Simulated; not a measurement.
# Run report: GaH2Cl2O2, nudged elastic band (part 1 of 2)

GaH2Cl2O2, multiplicity 2, computed with UKS B3LYP-D4/def2-SVP.

The run did not end well. It belongs to a series of runs on one base structure; here: band between the two ends.

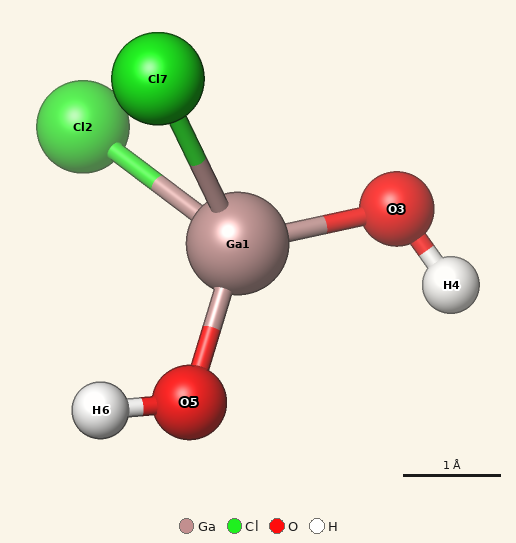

Figure 1. The structure as given in the input (ball-and-stick view, seen at a tilt; atoms are numbered from 1 in the order of the input). Sticks mark near contacts. Bond lengths as drawn: Cl–Ga 2.34 Å, Ga–O 1.78 Å and H–O 0.97 Å.

The input
```yaml
crystal:
  periodic: [false, false, false]
  atoms:
    - { symbol: Ga, position_ang: [0.065898, -0.221666, 0.575172] }
    - { symbol: Cl, position_ang: [-0.852947, 1.412813, 1.970548] }
    - { symbol: O, position_ang: [1.741656, 0.166695, 0.127827] }
    - { symbol: H, position_ang: [1.936707, -0.042958, -0.795287] }
    - { symbol: O, position_ang: [-1.076648, -0.938818, -0.587848] }
    - { symbol: H, position_ang: [-1.963884, -1.096736, -0.240896] }
    - { symbol: Cl, position_ang: [-0.060581, -1.077929, 2.744084] }
magnetization:
  spin_polarized: true
  initial_magnetization: 1
basis:
  gaussian: { orbitals: def2-SVP }
hamiltonian:
  xc: b3lyp
  dispersion: d4
neb:
  order_check: false
  images: 5
  f_tol: 0.05
  max_iterations: 60
  final_atoms:
    - { symbol: Ga, position_ang: [-0.00076022, -0.3094948, 0.34356668] }
    - { symbol: Cl, position_ang: [0.13176999, -1.06927213, 2.56988454] }
    - { symbol: O, position_ang: [1.57870572, -0.03861693, -0.41831598] }
    - { symbol: H, position_ang: [2.24052652, 0.3430995, 0.17229087] }
    - { symbol: O, position_ang: [-1.33233313, -1.02289489, -0.58732482] }
    - { symbol: H, position_ang: [-2.155481, -1.11416881, -0.09071305] }
    - { symbol: Cl, position_ang: [-0.67222688, 1.41274907, 1.80421176] }
  initial_path:
    images:
      - { positions_ang: [[0.065898, -0.221666, 0.575172], [-0.852947, 1.412813, 1.970548], [1.741656, 0.166695, 0.127827], [1.936707, -0.042958, -0.795287], [-1.076648, -0.938818, -0.587848], [-1.963884, -1.096736, -0.240896], [-0.060581, -1.077929, 2.744084]] }
      - { positions_ang: [[0.03747224, -0.14131632, 0.38640929], [-0.66344267, 0.91461137, 2.14125478], [1.67717907, 0.28026301, -0.14946928], [2.00097561, -0.13153928, -0.80721548], [-1.18324613, -0.7578456, -0.74406982], [-1.86050924, -1.18519553, -0.46517539], [-0.21822787, -0.77757664, 3.43186589]] }
      - { positions_ang: [[0.00904648, -0.06096665, 0.19764659], [-0.47393835, 0.41640974, 2.31196157], [1.61270213, 0.39383102, -0.42676555], [2.06524422, -0.22012056, -0.81914396], [-1.28984427, -0.5768732, -0.90029164], [-1.75713448, -1.27365507, -0.68945477], [-0.37587474, -0.47722428, 4.11964778]] }
      - { positions_ang: [[-0.01937928, 0.01938303, 0.00888388], [-0.28443402, -0.08179188, 2.48266835], [1.5482252, 0.50739902, -0.70406183], [2.12951283, -0.30870184, -0.83107245], [-1.3964424, -0.39590081, -1.05651347], [-1.65375973, -1.3621146, -0.91373416], [-0.53352161, -0.17687192, 4.80742967]] }
      - { positions_ang: [[-0.01317293, -0.09024292, 0.12044481], [-0.14569935, -0.41095197, 2.51174041], [1.55838537, 0.3253937, -0.60881321], [2.16651739, -0.09143473, -0.49661801], [-1.37507264, -0.60489884, -0.90011725], [-1.82100015, -1.279466, -0.63939379], [-0.5797567, 0.35300174, 3.80635703]] }
      - { positions_ang: [[-0.00696657, -0.19986886, 0.23200575], [-0.00696468, -0.74011205, 2.54081248], [1.56854555, 0.14338839, -0.5135646], [2.20352196, 0.12583239, -0.16216357], [-1.35370289, -0.81389687, -0.74372104], [-1.98824057, -1.19681741, -0.36505342], [-0.62599179, 0.88287541, 2.80528439]] }
      - { positions_ang: [[-0.00076022, -0.3094948, 0.34356668], [0.13176999, -1.06927213, 2.56988454], [1.57870572, -0.03861693, -0.41831598], [2.24052652, 0.3430995, 0.17229087], [-1.33233313, -1.02289489, -0.58732482], [-2.155481, -1.11416881, -0.09071305], [-0.67222688, 1.41274907, 1.80421176]] }
```

Launch command:
```bash
dft run input.yaml --threads 4 --pin off --max-ram 5120MiB --backend cpu --events-out ev --progress --plain --runs-dir out
```

What the program printed
```
Engine: dft, aarch64-unknown-linux-gnu
Functional definition: B3LYP
  parameter a0 = 0.2
  parameter ax = 0.72
  parameter ac = 0.81
  exchange = (1 - a0 - ax)*slater_x + ax*b88_x + a0*exact_x
  correlation = (1 - ac)*vwn_rpa_c + ac*lyp_c
1054 factors; integrals over basis functions are off by at most 2.8e-4 eV
mean field evaluation 1: about -81525.8159 eV, gradient 5.5e1 eV
mean field evaluation 2: about -81466.2901 eV, gradient 1.2e2 eV
mean field evaluation 4: about -81536.1537 eV, gradient 6.3e0 eV
mean field evaluation 8: about -81536.2859 eV, gradient 6.8e-2 eV
mean field evaluation 16: about -81536.2835 eV, gradient 3.0e-4 eV
mean field -81536.28350876 eV, -2996.4031516691 hartree, gradient 5.0e-5 eV, S^2 0.752926; 2 other end points of the search recorded, 0 dependent functions left out
the calculation of the forces begins
reference -81536.28374788 eV, -2996.4031604563 hartree; 42, 41 occupied and 64, 65 virtual orbitals, 1054 factors
1054 factors; integrals over basis functions are off by at most 2.9e-4 eV
mean field evaluation 32: about -81536.2829 eV, gradient 9.9e-2 eV
mean field -81536.28299205 eV, -2996.4031326801 hartree, gradient 3.2e-5 eV, S^2 0.752908; 2 other end points of the search recorded, 0 dependent functions left out
[... from here on the field's lines of each further geometry are left out, up to the last ...]
NEB iter   1: max|band force component| = 2.698e1 eV/Å  barrier→ = 11.5143 eV  barrier← = 11.5144 eV  Δτ_max = 0.2000 Å  (313 SCF iters)
NEB iter   2: max|band force component| = 5.830e0 eV/Å  barrier→ = 3.9231 eV  barrier← = 3.9232 eV  Δτ_max = 0.2000 Å  (209 SCF iters)
NEB iter   3: max|band force component| = 4.455e0 eV/Å  barrier→ = 3.1374 eV  barrier← = 3.1374 eV  Δτ_max = 0.2000 Å  (207 SCF iters)
NEB iter   4: max|band force component| = 6.040e0 eV/Å  barrier→ = 3.2944 eV  barrier← = 3.2944 eV  Δτ_max = 0.1009 Å  (224 SCF iters)
NEB iter   5: max|band force component| = 3.498e0 eV/Å  barrier→ = 2.5965 eV  barrier← = 2.5966 eV  Δτ_max = 0.0979 Å  (227 SCF iters)
NEB iter   6: max|band force component| = 2.775e0 eV/Å  barrier→ = 1.7384 eV  barrier← = 1.7385 eV  Δτ_max = 0.1013 Å  (215 SCF iters)
NEB iter   7: max|band force component| = 1.985e0 eV/Å  barrier→ = 1.2118 eV  barrier← = 1.2118 eV  Δτ_max = 0.1971 Å  (242 SCF iters)
NEB iter   8: max|band force component| = 1.236e0 eV/Å  barrier→ = 0.8725 eV  barrier← = 0.8725 eV  Δτ_max = 0.1974 Å  (240 SCF iters)
NEB iter   9: max|band force component| = 1.116e0 eV/Å  barrier→ = 0.8487 eV  barrier← = 0.8487 eV  Δτ_max = 0.2000 Å  (281 SCF iters)
NEB iter  10: max|band force component| = 2.227e0 eV/Å  barrier→ = 0.9551 eV  barrier← = 0.9552 eV  Δτ_max = 0.1033 Å  (290 SCF iters)
NEB iter  11: max|band force component| = 6.665e-1 eV/Å  barrier→ = 0.8194 eV  barrier← = 0.8195 eV  Δτ_max = 0.0745 Å  (238 SCF iters)
NEB iter  12: max|band force component| = 1.934e-1 eV/Å  barrier→ = 0.8036 eV  barrier← = 0.8037 eV  CI = image 3  Δτ_max = 0.0820 Å  (236 SCF iters)
NEB iter  13: max|band force component| = 1.582e-1 eV/Å  barrier→ = 0.8048 eV  barrier← = 0.8049 eV  CI = image 3  Δτ_max = 0.0417 Å  (238 SCF iters)
NEB iter  14: max|band force component| = 2.046e-1 eV/Å  barrier→ = 0.8005 eV  barrier← = 0.8006 eV  CI = image 3  Δτ_max = 0.0837 Å  (225 SCF iters)
NEB iter  15: max|band force component| = 2.370e-1 eV/Å  barrier→ = 0.7918 eV  barrier← = 0.7919 eV  CI = image 3  Δτ_max = 0.1694 Å  (217 SCF iters)
NEB iter  16: max|band force component| = 4.415e-1 eV/Å  barrier→ = 0.7715 eV  barrier← = 0.7716 eV  CI = image 3  Δτ_max = 0.0836 Å  (264 SCF iters)
NEB iter  17: max|band force component| = 3.990e-1 eV/Å  barrier→ = 0.7613 eV  barrier← = 0.7613 eV  CI = image 3  Δτ_max = 0.1695 Å  (213 SCF iters)
NEB iter  18: max|band force component| = 8.919e-1 eV/Å  barrier→ = 0.7465 eV  barrier← = 0.7466 eV  CI = image 4  Δτ_max = 0.2000 Å  (276 SCF iters)
NEB iter  19: max|band force component| = 3.669e-1 eV/Å  barrier→ = 0.7576 eV  barrier← = 0.7577 eV  CI = image 4  Δτ_max = 0.2000 Å  (220 SCF iters)
NEB iter  20: max|band force component| = 2.961e-1 eV/Å  barrier→ = 0.7445 eV  barrier← = 0.7445 eV  CI = image 4  Δτ_max = 0.1007 Å  (213 SCF iters)
NEB iter  21: max|band force component| = 2.254e-1 eV/Å  barrier→ = 0.7307 eV  barrier← = 0.7308 eV  CI = image 4  Δτ_max = 0.1006 Å  (211 SCF iters)
NEB iter  22: max|band force component| = 2.170e-1 eV/Å  barrier→ = 0.7165 eV  barrier← = 0.7165 eV  CI = image 4  Δτ_max = 0.1006 Å  (206 SCF iters)
NEB iter  23: max|band force component| = 1.701e-1 eV/Å  barrier→ = 0.7019 eV  barrier← = 0.7020 eV  CI = image 4  Δτ_max = 0.1005 Å  (209 SCF iters)
NEB iter  24: max|band force component| = 1.286e-1 eV/Å  barrier→ = 0.6875 eV  barrier← = 0.6875 eV  CI = image 4  Δτ_max = 0.1005 Å  (209 SCF iters)
NEB iter  25: max|band force component| = 1.941e-1 eV/Å  barrier→ = 0.6725 eV  barrier← = 0.6725 eV  CI = image 4  Δτ_max = 0.0501 Å  (203 SCF iters)
NEB iter  26: max|band force component| = 1.368e-1 eV/Å  barrier→ = 0.6648 eV  barrier← = 0.6649 eV  CI = image 4  Δτ_max = 0.1005 Å  (199 SCF iters)
NEB iter  27: max|band force component| = 1.525e-1 eV/Å  barrier→ = 0.6488 eV  barrier← = 0.6489 eV  CI = image 4  Δτ_max = 0.1003 Å  (206 SCF iters)
NEB iter  28: max|band force component| = 1.407e0 eV/Å  barrier→ = 0.6425 eV  barrier← = 0.6426 eV  CI = image 2  Δτ_max = 0.0501 Å  (195 SCF iters)
NEB iter  29: max|band force component| = 1.328e0 eV/Å  barrier→ = 0.6438 eV  barrier← = 0.6439 eV  CI = image 2  Δτ_max = 0.1006 Å  (192 SCF iters)
NEB iter  30: max|band force component| = 1.069e0 eV/Å  barrier→ = 0.6740 eV  barrier← = 0.6741 eV  CI = image 2  Δτ_max = 0.2000 Å  (203 SCF iters)
NEB iter  31: max|band force component| = 3.554e-1 eV/Å  barrier→ = 0.6685 eV  barrier← = 0.6685 eV  CI = image 2  Δτ_max = 0.2000 Å  (207 SCF iters)
NEB iter  32: max|band force component| = 2.738e-1 eV/Å  barrier→ = 0.6373 eV  barrier← = 0.6373 eV  CI = image 2  Δτ_max = 0.2000 Å  (209 SCF iters)
NEB iter  33: max|band force component| = 2.840e-1 eV/Å  barrier→ = 0.6051 eV  barrier← = 0.6052 eV  CI = image 2  Δτ_max = 0.1007 Å  (229 SCF iters)
NEB iter  34: max|band force component| = 2.716e-1 eV/Å  barrier→ = 0.5854 eV  barrier← = 0.5855 eV  CI = image 2  Δτ_max = 0.1006 Å  (205 SCF iters)
NEB iter  35: max|band force component| = 2.543e-1 eV/Å  barrier→ = 0.5612 eV  barrier← = 0.5613 eV  CI = image 2  Δτ_max = 0.1006 Å  (202 SCF iters)
NEB iter  36: max|band force component| = 2.794e-1 eV/Å  barrier→ = 0.5338 eV  barrier← = 0.5338 eV  CI = image 2  Δτ_max = 0.1018 Å  (201 SCF iters)
NEB iter  37: max|band force component| = 3.014e-1 eV/Å  barrier→ = 0.5016 eV  barrier← = 0.5017 eV  CI = image 2  Δτ_max = 0.1011 Å  (192 SCF iters)
NEB iter  38: max|band force component| = 3.516e-1 eV/Å  barrier→ = 0.4656 eV  barrier← = 0.4657 eV  CI = image 2  Δτ_max = 0.0501 Å  (196 SCF iters)
NEB iter  39: max|band force component| = 3.566e-1 eV/Å  barrier→ = 0.4457 eV  barrier← = 0.4457 eV  CI = image 2  Δτ_max = 0.1004 Å  (191 SCF iters)
NEB iter  40: max|band force component| = 3.256e0 eV/Å  barrier→ = 0.4301 eV  barrier← = 0.4302 eV  CI = image 4  Δτ_max = 0.1991 Å  (198 SCF iters)
NEB iter  41: max|band force component| = 7.339e-1 eV/Å  barrier→ = 0.4686 eV  barrier← = 0.4687 eV  CI = image 2  Δτ_max = 0.2000 Å  (201 SCF iters)
NEB iter  42: max|band force component| = 3.259e0 eV/Å  barrier→ = 0.4300 eV  barrier← = 0.4300 eV  CI = image 4  Δτ_max = 0.1991 Å  (196 SCF iters)
NEB iter  43: max|band force component| = 6.388e-1 eV/Å  barrier→ = 0.4959 eV  barrier← = 0.4960 eV  CI = image 2  Δτ_max = 0.2000 Å  (220 SCF iters)
NEB iter  44: max|band force component| = 3.241e0 eV/Å  barrier→ = 0.4300 eV  barrier← = 0.4300 eV  CI = image 4  Δτ_max = 0.1992 Å  (198 SCF iters)
NEB iter  45: max|band force component| = 7.593e-1 eV/Å  barrier→ = 0.5589 eV  barrier← = 0.5590 eV  CI = image 2  Δτ_max = 0.2000 Å  (198 SCF iters)
NEB iter  46: max|band force component| = 3.161e0 eV/Å  barrier→ = 0.4300 eV  barrier← = 0.4301 eV  CI = image 4  Δτ_max = 0.1995 Å  (192 SCF iters)
NEB iter  47: max|band force component| = 1.027e0 eV/Å  barrier→ = 0.5863 eV  barrier← = 0.5864 eV  CI = image 2  Δτ_max = 0.2000 Å  (220 SCF iters)
NEB iter  48: max|band force component| = 8.201e-1 eV/Å  barrier→ = 0.4373 eV  barrier← = 0.4374 eV  CI = image 2  Δτ_max = 0.2000 Å  (219 SCF iters)
NEB iter  49: max|band force component| = 3.430e0 eV/Å  barrier→ = 0.4322 eV  barrier← = 0.4322 eV  CI = image 4  Δτ_max = 0.1974 Å  (197 SCF iters)
NEB iter  50: max|band force component| = 1.197e0 eV/Å  barrier→ = 0.4832 eV  barrier← = 0.4833 eV  CI = image 2  Δτ_max = 0.2000 Å  (195 SCF iters)
NEB iter  51: max|band force component| = 3.163e0 eV/Å  barrier→ = 0.4298 eV  barrier← = 0.4299 eV  CI = image 4  Δτ_max = 0.1994 Å  (191 SCF iters)
NEB iter  52: max|band force component| = 1.708e0 eV/Å  barrier→ = 0.5708 eV  barrier← = 0.5709 eV  CI = image 2  Δτ_max = 0.2000 Å  (219 SCF iters)
NEB iter  53: max|band force component| = 3.001e0 eV/Å  barrier→ = 0.4300 eV  barrier← = 0.4301 eV  CI = image 4  Δτ_max = 0.1992 Å  (190 SCF iters)
NEB iter  54: max|band force component| = 1.630e0 eV/Å  barrier→ = 0.5853 eV  barrier← = 0.5854 eV  CI = image 2  Δτ_max = 0.2000 Å  (222 SCF iters)
NEB iter  55: max|band force component| = 2.948e0 eV/Å  barrier→ = 0.4324 eV  barrier← = 0.4325 eV  CI = image 3  Δτ_max = 0.1959 Å  (190 SCF iters)
NEB iter  56: max|band force component| = 1.250e0 eV/Å  barrier→ = 0.5338 eV  barrier← = 0.5338 eV  CI = image 2  Δτ_max = 0.2000 Å  (193 SCF iters)
NEB iter  57: max|band force component| = 2.541e0 eV/Å  barrier→ = 0.4328 eV  barrier← = 0.4328 eV  CI = image 3  Δτ_max = 0.1963 Å  (192 SCF iters)
NEB iter  58: max|band force component| = 8.845e-1 eV/Å  barrier→ = 0.4521 eV  barrier← = 0.4522 eV  CI = image 2  Δτ_max = 0.2000 Å  (189 SCF iters)
NEB iter  59: max|band force component| = 2.309e0 eV/Å  barrier→ = 0.4314 eV  barrier← = 0.4314 eV  CI = image 3  Δτ_max = 0.1983 Å  (191 SCF iters)
the calculation of the forces begins
reference -81535.87306155 eV, -2996.3880680123 hartree; 42, 41 occupied and 64, 65 virtual orbitals, 1056 factors
these checks for a lower state are left out or cut short: starts, cluster_reference, orbital_swaps, neighbouring_geometries, increment
1057 factors; integrals over basis functions are off by at most 2.8e-4 eV
mean field -81535.93359712 eV, -2996.3902926534 hartree, gradient 2.6e-5 eV, S^2 0.752804; 0 other end points of the search recorded, 0 dependent functions left out
the calculation of the forces begins
reference -81535.93383888 eV, -2996.3903015379 hartree; 42, 41 occupied and 64, 65 virtual orbitals, 1057 factors
NEB iter  60: max|band force component| = 1.935e0 eV/Å  barrier→ = 0.4428 eV  barrier← = 0.4429 eV  CI = image 3  Δτ_max = 0.1961 Å  (188 SCF iters)
```

Cost: the B3LYP-D4/def2-SVP path search behind this (7 atoms in its input) lasted 27 min of wall time on 4 threads of Arm Neoverse N1, with a peak memory of 0.42 GiB. The host was shared, and the program was a development build.
